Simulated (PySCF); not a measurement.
## Run report: C7H20Si2, NMR shielding calculation

System: C7H20Si2.
Method: GIAO PBE0/pcSseg-1 NMR shielding, non-relativistic, gas phase (PySCF 2.14.0).

The geometry comes from this level: GFN2-xTB. Figures and captions count atoms from 1; the log counts them from 0 in places.

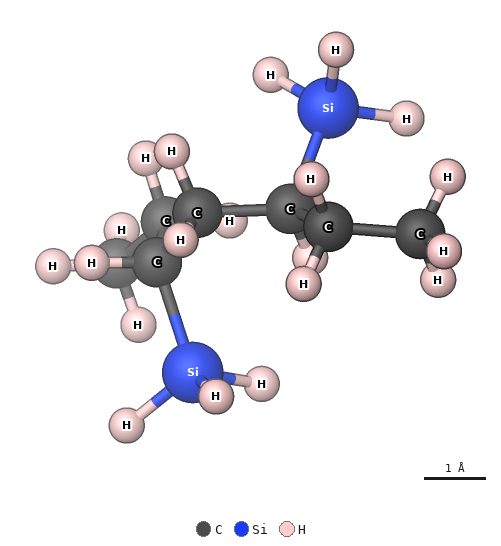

Figure 1. The input geometry (ball-and-stick view, seen at a tilt). Bond lengths as drawn: C–C 1.52 to 1.54 Å, C–H 1.09 to 1.10 Å, C–Si 1.91 Å and H–Si 1.46 to 1.47 Å.

**Input**
```
{"job": {"xc": "PBE0", "basis": "pcSseg-1", "kind": "nmr", "pop": false}, "charge": 0, "multiplicity": 1}
C     -3.366972     0.014230    -0.876673
C     -2.292653     0.767306    -0.104115
C     -1.062811    -0.093777     0.207920
Si    -1.523239    -1.595614     1.297794
C      0.045853     0.771663     0.835834
C      1.435047     0.565501     0.221035
Si     1.459981     0.972581    -1.648836
C      1.986515    -0.827278     0.529337
C      3.435846    -0.995844     0.092651
H     -3.772713    -0.802184    -0.283529
H     -4.183755     0.682711    -1.142083
H     -2.952617    -0.400028    -1.793665
H     -1.979073     1.631450    -0.698569
H     -2.717115     1.149292     0.828158
H     -0.691432    -0.461322    -0.755213
H     -2.539131    -1.185447     2.272513
H     -2.041228    -2.689813     0.472238
H     -0.359745    -2.085890     2.037081
H      0.103155     0.590648     1.914849
H     -0.217002     1.826987     0.714219
H      2.099516     1.285488     0.717620
H      0.442239     1.982274    -1.946848
H      2.768558     1.516725    -2.021186
H      1.207318    -0.223019    -2.459067
H      1.921480    -1.004318     1.607746
H      1.372003    -1.585262     0.037992
H      3.527467    -0.905499    -0.987611
H      4.063459    -0.235206     0.553389
H      3.811143    -1.973837     0.387878
```

The first line tells a small driver script what to run in PySCF; the rest is the geometry in Å.

Machine: 1 CPU thread, shared host.

Command:
```bash
OMP_NUM_THREADS=1 python <driver script> task.json out
```

**The program's output**
```
coarse grid: 23256 points
cycle   1  E = -856.9798650950  dE =  4.506e-01  |g| = 4.813e-01  |ddm| = 4.560e+00
cycle   2  E = -856.9586964214  dE =  2.117e-02  |g| = 5.627e-01  |ddm| = 1.001e+00
cycle   3  E = -857.0435627667  dE = -8.487e-02  |g| = 5.058e-02  |ddm| = 6.005e-01
cycle   4  E = -857.0440377611  dE = -4.750e-04  |g| = 2.788e-02  |ddm| = 8.363e-02
cycle   5  E = -857.0442294926  dE = -1.917e-04  |g| = 4.576e-03  |ddm| = 2.975e-02
cycle   6  E = -857.0442338781  dE = -4.386e-06  |g| = 1.229e-03  |ddm| = 4.859e-03
final grid: 209752 points
cycle   7  E = -857.1003747604  dE = -9.299e-05  |g| = 1.083e-02  |ddm| = 5.429e-02
cycle   8  E = -857.1003605983  dE =  1.416e-05  |g| = 1.302e-02  |ddm| = 2.219e-02
cycle   9  E = -857.1004054970  dE = -4.490e-05  |g| = 8.274e-04  |ddm| = 1.264e-02
cycle  10  E = -857.1004056422  dE = -1.451e-07  |g| = 3.367e-04  |ddm| = 1.330e-03
cycle  11  E = -857.1004056694  dE = -2.722e-08  |g| = 6.325e-05  |ddm| = 3.155e-04
cycle  12  E = -857.1004056702  dE = -8.240e-10  |g| = 2.229e-05  |ddm| = 8.136e-05
```

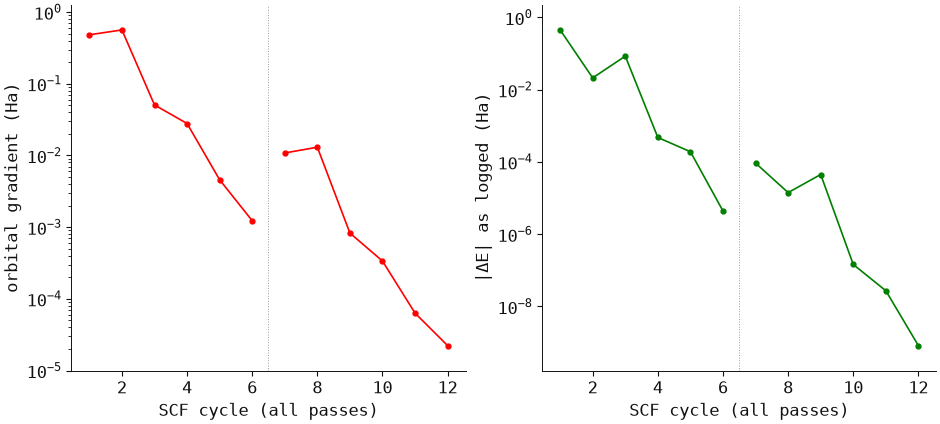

Figure 2. Convergence of the self-consistent field: orbital gradient and size of the energy change against the SCF cycle. The dotted line marks the change from a coarse to the final integration grid. The first 6 cycles use a coarse grid, the final grid takes over at cycle 7, and the field converges after 12 cycles in all.

```
converged SCF energy = -857.1004056702

GIAO shielding tensors (ppm)
atom      isotropic    diamagn.    paramagn.     s11        s22        s33       span
  0 C      169.934     247.442     -77.508    158.243    166.326    185.232     26.989
  1 C      150.437     247.345     -96.908    129.902    152.359    169.049     39.147
  2 C      162.660     255.228     -92.569    141.794    162.719    183.466     41.672
  3 Si     409.443     882.837    -473.394    364.051    395.076    469.201    105.150
  4 C      143.370     249.082    -105.712    128.298    142.239    159.575     31.277
  5 C      156.633     254.489     -97.855    143.282    153.547    173.071     29.789
  6 Si     417.023     882.494    -465.472    375.531    406.809    468.728     93.196
  7 C      153.779     249.000     -95.221    141.426    154.824    165.089     23.663
  8 C      169.501     246.165     -76.664    158.220    164.608    185.674     27.455
  9 H       30.763      29.526       1.237     25.679     30.630     35.981     10.302
 10 H       30.485      27.184       3.300     25.659     27.230     38.565     12.906
 11 H       30.857      30.738       0.119     26.546     29.831     36.195      9.649
 12 H       30.008      33.389      -3.381     24.664     30.627     34.733     10.068
 13 H       30.302      32.679      -2.377     26.282     29.486     35.139      8.858
 14 H       31.247      37.748      -6.501     26.478     31.499     35.764      9.286
 15 H       28.131      31.340      -3.209     24.647     26.231     33.516      8.869
 16 H       27.603      30.939      -3.335     24.038     25.610     33.161      9.123
 17 H       27.930      31.659      -3.729     23.256     28.630     31.905      8.649
 18 H       29.885      35.139      -5.254     25.759     29.911     33.984      8.225
 19 H       30.141      35.442      -5.300     25.320     30.616     34.489      9.169
 20 H       30.503      34.824      -4.321     26.146     28.997     36.366     10.221
 21 H       28.033      31.772      -3.739     23.955     27.539     32.605      8.651
 22 H       27.765      30.911      -3.146     23.857     25.903     33.537      9.679
 23 H       27.902      31.613      -3.710     25.268     26.277     32.162      6.893
 24 H       30.139      33.631      -3.492     24.363     30.842     35.212     10.849
 25 H       30.321      34.614      -4.293     25.255     31.713     33.995      8.741
 26 H       30.796      29.533       1.263     25.737     30.813     35.839     10.102
 27 H       30.858      29.078       1.780     26.689     28.668     37.217     10.529
 28 H       30.364      27.533       2.831     25.375     27.523     38.195     12.820
```

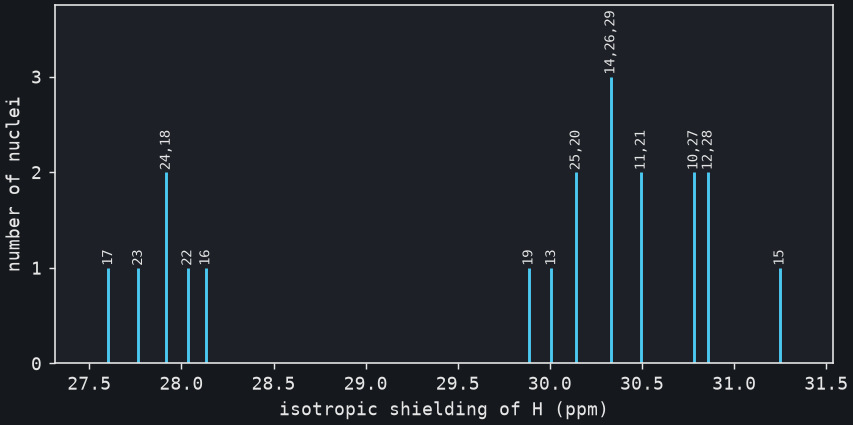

Figure 3. Isotropic shieldings of the hydrogen nuclei in this fixed geometry, labelled by atom number; shielding grows to the right, so chemical shift grows to the left. The least shielded is H17 (27.6 ppm), the most shielded H15 (31.2 ppm).

**Results in brief**

- outcome: converged
- total energy: −857.100406 hartree
- HOMO: −8.07 eV
- LUMO: 0.81 eV
- dipole moment: 0.50 D
- isotropic shielding, C: 143.4 to 169.9 ppm
- isotropic shielding, Si: 409.4 to 417.0 ppm
- isotropic shielding, H: 27.6 to 31.2 ppm
- wall time: 1.9 min
- peak memory: 1.5 GiB

Hardware: one thread of Arm Neoverse N1. The machine was shared with other jobs.
